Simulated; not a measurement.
## Single-point calculation, with input and output: Ga₃₂N₃₁Br (part 1 of 2)

System: Ga₃₂N₃₁Br (defect cell, 64 atoms in the cell).
Method: DFT, HSE06, PAW, plane waves (unnamed code).

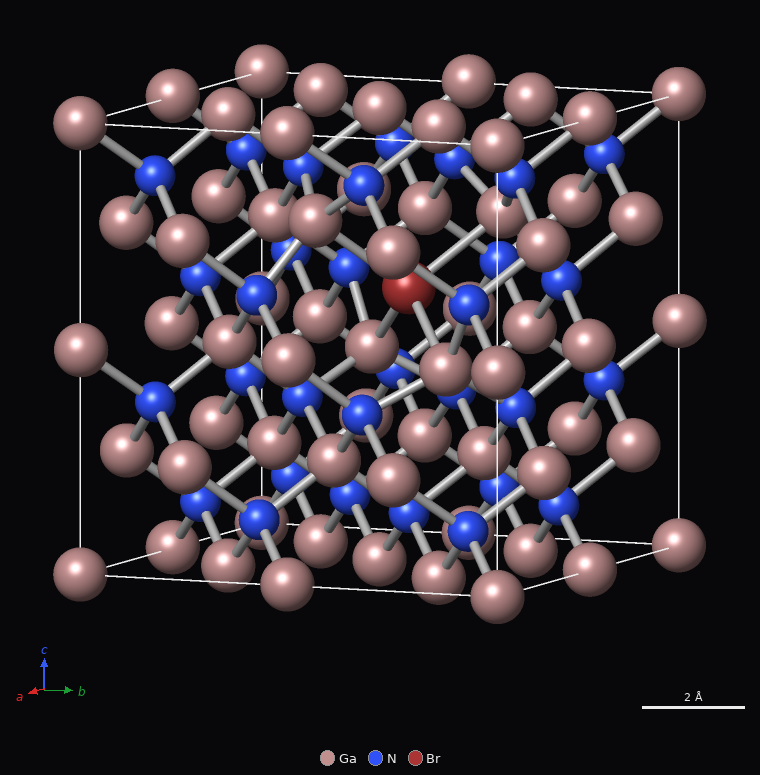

Fig. 1: The input geometry (ball-and-stick view of the cell of the calculation, seen slightly off an axis). Near neighbours in the crystal (not all of them lie inside the picture): Ga has 4 N at 1.92 to 1.96 Å; Ga has 1 Br at 2.44 to 2.46 Å and 3 N at 1.89 to 1.90 Å; N has 4 Ga at 1.89 to 1.96 Å; Br has 4 Ga at 2.44 to 2.46 Å.

## Input file
```yaml
crystal:
  lattice:
    - [8.996242, 0.000000, 0.000000]
    - [0.000000, 8.996242, 0.000000]
    - [0.000000, 0.000000, 8.996242]
  atoms:
    - { symbol: Ga, position: [0.999529, 0.999928, 0.999978] }
    - { symbol: Ga, position: [0.002695, 0.003065, 0.497696] }
    - { symbol: Ga, position: [0.002697, 0.497615, 0.003141] }
    - { symbol: Ga, position: [0.000810, 0.499435, 0.499475] }
    - { symbol: Ga, position: [0.497255, 0.003063, 0.003139] }
    - { symbol: Ga, position: [0.499066, 0.001196, 0.499470] }
    - { symbol: Ga, position: [0.499055, 0.499423, 0.001214] }
    - { symbol: Ga, position: [0.466832, 0.467198, 0.467269] }
    - { symbol: Ga, position: [0.249830, 0.250203, 0.999960] }
    - { symbol: Ga, position: [0.246109, 0.246485, 0.497948] }
    - { symbol: Ga, position: [0.246207, 0.751880, 0.003731] }
    - { symbol: Ga, position: [0.248694, 0.750795, 0.499619] }
    - { symbol: Ga, position: [0.751493, 0.246575, 0.003740] }
    - { symbol: Ga, position: [0.750412, 0.249058, 0.499619] }
    - { symbol: Ga, position: [0.750512, 0.750889, 0.001690] }
    - { symbol: Ga, position: [0.781936, 0.782320, 0.468413] }
    - { symbol: Ga, position: [0.249823, 0.999896, 0.250260] }
    - { symbol: Ga, position: [0.246225, 0.003698, 0.751946] }
    - { symbol: Ga, position: [0.246141, 0.497903, 0.246553] }
    - { symbol: Ga, position: [0.248693, 0.499563, 0.750833] }
    - { symbol: Ga, position: [0.751516, 0.003688, 0.246652] }
    - { symbol: Ga, position: [0.750517, 0.001623, 0.750930] }
    - { symbol: Ga, position: [0.750417, 0.499567, 0.249107] }
    - { symbol: Ga, position: [0.782078, 0.468278, 0.782479] }
    - { symbol: Ga, position: [0.999549, 0.250188, 0.250269] }
    - { symbol: Ga, position: [0.003309, 0.246598, 0.751940] }
    - { symbol: Ga, position: [0.003310, 0.751890, 0.246656] }
    - { symbol: Ga, position: [0.001264, 0.750883, 0.750937] }
    - { symbol: Ga, position: [0.497505, 0.246499, 0.246557] }
    - { symbol: Ga, position: [0.499214, 0.249048, 0.750842] }
    - { symbol: Ga, position: [0.499212, 0.750782, 0.249119] }
    - { symbol: Ga, position: [0.467828, 0.782518, 0.782551] }
    - { symbol: N, position: [0.124545, 0.124905, 0.124960] }
    - { symbol: N, position: [0.124213, 0.124598, 0.624595] }
    - { symbol: N, position: [0.124224, 0.624537, 0.124674] }
    - { symbol: N, position: [0.124629, 0.624970, 0.625018] }
    - { symbol: N, position: [0.624155, 0.124596, 0.124667] }
    - { symbol: N, position: [0.624602, 0.124990, 0.625016] }
    - { symbol: N, position: [0.624600, 0.624963, 0.125043] }
    - { symbol: N, position: [0.374288, 0.374664, 0.124287] }
    - { symbol: N, position: [0.369620, 0.369971, 0.626867] }
    - { symbol: N, position: [0.374043, 0.875055, 0.125603] }
    - { symbol: N, position: [0.370154, 0.879809, 0.623432] }
    - { symbol: N, position: [0.874703, 0.374395, 0.125600] }
    - { symbol: N, position: [0.879416, 0.370527, 0.623447] }
    - { symbol: N, position: [0.875129, 0.875518, 0.124915] }
    - { symbol: N, position: [0.879078, 0.879438, 0.627263] }
    - { symbol: N, position: [0.374278, 0.124228, 0.374707] }
    - { symbol: N, position: [0.374058, 0.125541, 0.875138] }
    - { symbol: N, position: [0.369641, 0.626823, 0.370064] }
    - { symbol: N, position: [0.370138, 0.623402, 0.879835] }
    - { symbol: N, position: [0.874711, 0.125518, 0.374483] }
    - { symbol: N, position: [0.875126, 0.124835, 0.875548] }
    - { symbol: N, position: [0.879404, 0.623431, 0.370572] }
    - { symbol: N, position: [0.879090, 0.627257, 0.879525] }
    - { symbol: N, position: [0.123866, 0.374661, 0.374708] }
    - { symbol: N, position: [0.125151, 0.374420, 0.875131] }
    - { symbol: N, position: [0.125138, 0.875076, 0.374477] }
    - { symbol: N, position: [0.124452, 0.875523, 0.875557] }
    - { symbol: N, position: [0.626446, 0.369999, 0.370056] }
    - { symbol: N, position: [0.623054, 0.370521, 0.879840] }
    - { symbol: N, position: [0.623059, 0.879788, 0.370581] }
    - { symbol: N, position: [0.626893, 0.879463, 0.879514] }
    - { symbol: Br, position: [0.623654, 0.624038, 0.624151] }
  symmetry: { detect: false }
kpoints:
  mp_grid: { grid: [1, 1, 1], shift: [0.25, 0.25, 0.25] }
hamiltonian:
  xc: hse06
scf:
  occupations: { method: fermi_dirac, width: 0.01 }
output:
  forces: true
  eigenvalues: true
  populations: true
  eigenstates: { kpoints: [[0.25, 0.25, 0.25]], e_range: [-6.0, 6.0], localisation: true }
```

Machine: 8 threads of AMD EPYC, 16 GiB of memory available, shared host.

Run as:
```bash
dft run in.yaml --threads 8 --pin off --max-ram 15200MiB --runs-dir r --events-out ev --progress --plain
```

## Log
```
Pseudopotentials: kind: paw
Functional definition: HSE06
  parameter a = 0.25
  parameter omega = 0.11/bohr
  exchange = pbe_x - a*pbe_x_sr(omega) + a*exact_x_sr(omega)
  correlation = pbe_c
Crystal: 64 atoms, lattice volume = 728.087 Å³
Basis set: ecut = 420 eV, 14147 PW (Γ), exchange–correlation on 128×128×128 points (8 copies of the dense FFT grid, shifted against one another)
Bands: 353, of which v1, the nominal top of the filled ones, is band 289 counted from 1 (288 counted from 0)
Symmetry: 1 space group operations
k-points: 1
Non-local potential: Ga, projectors of the file, l = 0: 2, l = 1: 2, l = 2: 3, l = 3: 1
Non-local potential: N, projectors of the file, l = 0: 2, l = 1: 2, l = 2: 1
Non-local potential: Br, projectors of the file, l = 0: 2, l = 1: 2, l = 2: 2
PAW form: soft (Blöchl's): semilocal exchange-correlation on the pseudo side does not see the compensation charge
PAW frozen core: Ga, regenerated for the run's functional, and the local potential with it (the file was generated under x = pbe(κ = 0.804, μ = 0.2195149727645171), c = pbe(β = 0.06672455060314922))
PAW frozen core: N, regenerated for the run's functional, and the local potential with it (the file was generated under x = pbe(κ = 0.804, μ = 0.2195149727645171), c = pbe(β = 0.06672455060314922))
PAW frozen core: Br, regenerated for the run's functional, and the local potential with it (the file was generated under x = pbe(κ = 0.804, μ = 0.2195149727645171), c = pbe(β = 0.06672455060314922))
PAW one-centre angular grid: Ga, 590 points (default); XC on 64 Gauss nodes
PAW one-centre angular grid: N, 110 points (default); XC on 64 Gauss nodes
PAW one-centre angular grid: Br, 110 points (default); XC on 64 Gauss nodes
Initial density: superposition of atomic densities (neutral atoms: chi_scale 0, normalization atom), corrected by the library's trained network
Initial wavefunctions: pseudopotential atomic-orbital guess
Functional: x = pbe(κ = 0.804, μ = 0.2195149727645171), c = pbe(β = 0.06672455060314922), warm-up for x = pbe(κ = 0.804, μ = 0.2195149727645171) + 0.25 (exact − pbe) at short range (hse, ω = 0.20786987370883472 Å⁻¹), c = pbe(β = 0.06672455060314922); HSE06 as pw.x's `hse` composes it (authors' and Libxc's form: `xc: wpbeh`)
SCF iter   1: F=—  HF=-135765.685803 eV  |F-HF|=—  |Δ(HF+E_count)|=         —  Δρ=3.78e-3  dr2=2.42e-1  ethr=1.77e-3  ⟨swp⟩=20.0  Hψ=1622  notcnv=2
preconditioner: auto → none  [insulator: Δε(μ)=0.844 eV  Ē_g=16.575 eV  σ=0.010 eV  W_gap=1.00  n_scr=250 (ndim 8)  ℏωp=33.1 eV  f_vac=0.000  D(μ)=0.00/eV (n_scr^D=0)]
iter 2 solved again at ethr=2.34e-6 eV; its pass at ethr=4.19e-5 eV (dr2=1.35e-2 eV) is discarded
SCF iter   2: F=—  HF=-135765.637017 eV  |F-HF|=—  |Δ(HF+E_count)|=   4.88e-2  Δρ=1.38e-3  dr2=1.35e-2  ethr=2.34e-6  ⟨swp⟩=10.0  Hψ=1980  notcnv=0  defer=3
SCF iter   3: F=—  HF=-135765.636842 eV  |F-HF|=—  |Δ(HF+E_count)|=   1.76e-4  Δρ=5.91e-4  dr2=2.19e-3  ethr=2.34e-6  ⟨swp⟩=6.0  Hψ=923  notcnv=0  defer=2
SCF iter   4: F=—  HF=-135765.637163 eV  |F-HF|=—  |Δ(HF+E_count)|=   3.22e-4  Δρ=1.92e-4  dr2=2.41e-4  ethr=3.79e-7  ⟨swp⟩=4.0  Hψ=841  notcnv=0  defer=4
SCF iter   5: F=-135765.637220 eV  HF=-135765.637223 eV  |F-HF|=2.93e-6  |Δ(HF+E_count)|=   5.94e-5  Δρ=4.63e-5  dr2=1.18e-5  ethr=4.17e-8  ⟨swp⟩=5.0  Hψ=828  notcnv=0  defer=2
SCF 1 stopped early in 5 iterations: F = -135765.637220 eV  dr2 = 1.18e-5
  greatest PAW one-centre occupation: 0.995 electrons in one spin orbital (limit 2), on the Ga atom at site 20 (counted from 0), in its partial waves of l = 2
Initial density: handed on by an earlier stage of this run
Initial wavefunctions: those handed on with the density
Functional: x = pbe(κ = 0.804, μ = 0.2195149727645171) + 0.25 (exact − pbe) at short range (hse, ω = 0.20786987370883472 Å⁻¹), c = pbe(β = 0.06672455060314922); HSE06 as pw.x's `hse` composes it (authors' and Libxc's form: `xc: wpbeh`)
Exchange kernel: α = 0.2500, screened, ω = 0.2079 Å⁻¹, Wigner–Seitz truncation, v(0) = 849.7016 eV·Å³, q-mesh 1×1×1, nearest image of the exchange supercell L = 9.00 Å, pair-density grid 45×45×45, without the augmentation charges, whose exchange is taken in its separable form (sized by the pseudopotential files, 64×64×64 at the most), smooth part of the exchange summed in real space on grids 48×60
Frozen-core exchange: fock
SCF iter   1: F=—  HF=-135783.360733 eV  |F-HF|=—  |Δ(HF+E_count)|=         —  Δρ=1.76e-2  dr2=9.08e-1  ethr=2.04e-8  ⟨swp⟩=20.0  Hψ=2418  notcnv=1
preconditioner: auto → none  [insulator: Δε(μ)=1.059 eV  Ē_g=19.650 eV  σ=0.010 eV  W_gap=1.00  n_scr=250 (ndim 8)  ℏωp=33.1 eV  f_vac=0.000  D(μ)=0.00/eV (n_scr^D=0)]
SCF iter   2: F=—  HF=-135782.906420 eV  |F-HF|=—  |Δ(HF+E_count)|=   4.54e-1  Δρ=4.14e-3  dr2=9.13e-2  ethr=2.04e-8  ⟨swp⟩=5.0  Hψ=1697  notcnv=0
SCF iter   3: F=—  HF=-135783.152236 eV  |F-HF|=—  |Δ(HF+E_count)|=   2.46e-1  Δρ=4.34e-3  dr2=5.08e-2  ethr=2.04e-8  ⟨swp⟩=6.0  Hψ=1706  notcnv=0  defer=1
SCF iter   4: F=—  HF=-135783.144015 eV  |F-HF|=—  |Δ(HF+E_count)|=   8.22e-3  Δρ=1.51e-3  dr2=8.51e-3  ethr=2.04e-8  ⟨swp⟩=5.0  Hψ=1321  notcnv=0
SCF iter   5: F=—  HF=-135783.144303 eV  |F-HF|=—  |Δ(HF+E_count)|=   2.88e-4  Δρ=4.94e-4  dr2=2.91e-3  ethr=2.04e-8  ⟨swp⟩=4.0  Hψ=1325  notcnv=0
SCF iter   6: F=—  HF=-135783.148911 eV  |F-HF|=—  |Δ(HF+E_count)|=   4.61e-3  Δρ=3.16e-4  dr2=3.84e-4  ethr=2.04e-8  ⟨swp⟩=5.0  Hψ=1364  notcnv=0
SCF iter   7: F=-135783.148655 eV  HF=-135783.148723 eV  |F-HF|=6.81e-5  |Δ(HF+E_count)|=   1.88e-4  Δρ=6.56e-5  dr2=1.09e-4  ethr=2.04e-8  ⟨swp⟩=4.0  Hψ=1110  notcnv=0
SCF 2 stopped early in 7 iterations: F = -135783.148655 eV  dr2 = 1.09e-4
  Residual-converged pass: ⟨swp⟩=3.0  Hψ=782  notcnv=0  max |occ|·‖R‖ = 5.8e-6 eV (tolerance 6.7e-6 eV)  dr2=1.09e-4  dr2_onsite=2.46e-6  max |Δocc| = 0.0e0
  greatest PAW one-centre occupation: 0.996 electrons in one spin orbital (limit 2), on the Ga atom at site 26 (counted from 0), in its partial waves of l = 2
hybrid outer 1: dexx = +2.803e-1 eV, tail = 8.28e-4 eV
SCF iter   1: F=—  HF=-135783.141332 eV  |F-HF|=—  |Δ(HF+E_count)|=         —  Δρ=1.31e-4  dr2=1.81e-4  ethr=7.16e-7  ⟨swp⟩=18.0  Hψ=952  notcnv=0
preconditioner: auto → none  [insulator: Δε(μ)=1.046 eV  Ē_g=19.471 eV  σ=0.010 eV  W_gap=1.00  n_scr=250 (ndim 8)  ℏωp=33.1 eV  f_vac=0.001  D(μ)=0.00/eV (n_scr^D=0)]
SCF iter   2: F=—  HF=-135783.141298 eV  |F-HF|=—  |Δ(HF+E_count)|=   3.45e-5  Δρ=2.82e-5  dr2=1.49e-5  ethr=2.83e-8  ⟨swp⟩=3.0  Hψ=853  notcnv=0
SCF iter   3: F=—  HF=-135783.141324 eV  |F-HF|=—  |Δ(HF+E_count)|=   2.60e-5  Δρ=3.18e-5  dr2=1.30e-5  ethr=1.68e-9  ⟨swp⟩=5.0  Hψ=913  notcnv=0  defer=2
SCF iter   4: F=—  HF=-135783.141321 eV  |F-HF|=—  |Δ(HF+E_count)|=   2.63e-6  Δρ=7.54e-6  dr2=9.15e-7  ethr=1.68e-9  ⟨swp⟩=4.0  Hψ=743  notcnv=0  defer=1
SCF iter   5: F=—  HF=-135783.141322 eV  |F-HF|=—  |Δ(HF+E_count)|=   6.01e-7  Δρ=6.05e-6  dr2=3.27e-7  ethr=1.40e-10  ⟨swp⟩=6.0  Hψ=959  notcnv=0  defer=8
SCF iter   6: F=—  HF=-135783.141322 eV  |F-HF|=—  |Δ(HF+E_count)|=   4.64e-8  Δρ=2.21e-6  dr2=4.27e-8  ethr=5.00e-11  ⟨swp⟩=8.0  Hψ=731  notcnv=0  defer=2
SCF iter   7: F=—  HF=-135783.141322 eV  |F-HF|=—  |Δ(HF+E_count)|=   7.11e-8  Δρ=1.76e-6  dr2=5.52e-8  ethr=4.83e-12  ⟨swp⟩=6.0  Hψ=1038  notcnv=0  defer=2
SCF iter   8: F=-135783.141322 eV  HF=-135783.141322 eV  |F-HF|=8.76e-9  |Δ(HF+E_count)|=   8.50e-9  Δρ=5.91e-7  dr2=9.83e-9  ethr=4.83e-12  ⟨swp⟩=5.0  Hψ=739  notcnv=0  defer=1
SCF 3 converged in 8 iterations: F = -135783.141322 eV  dr2 = 9.83e-9
  Residual-converged pass: ⟨swp⟩=3.0  Hψ=678  notcnv=0  max |occ|·‖R‖ = 2.4e-6 eV (tolerance 2.5e-6 eV)  dr2=1.07e-8  dr2_onsite=5.39e-10  max |Δocc| = 0.0e0
  greatest PAW one-centre occupation: 0.996 electrons in one spin orbital (limit 2), on the Ga atom at site 20 (counted from 0), in its partial waves of l = 2
```

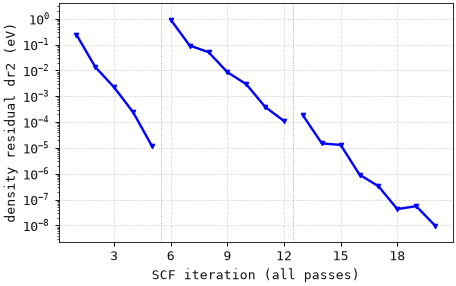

Fig. 2: Convergence of the self-consistent field: density residual dr2 against the SCF iteration. The run starts with a semilocal functional; after that each stretch between dotted lines is one SCF of the hybrid functional between two exact rebuilds of the exchange operator by the outer loop. Early passes are stopped at a loose threshold. The passes take 5, 7 and 8 iterations.
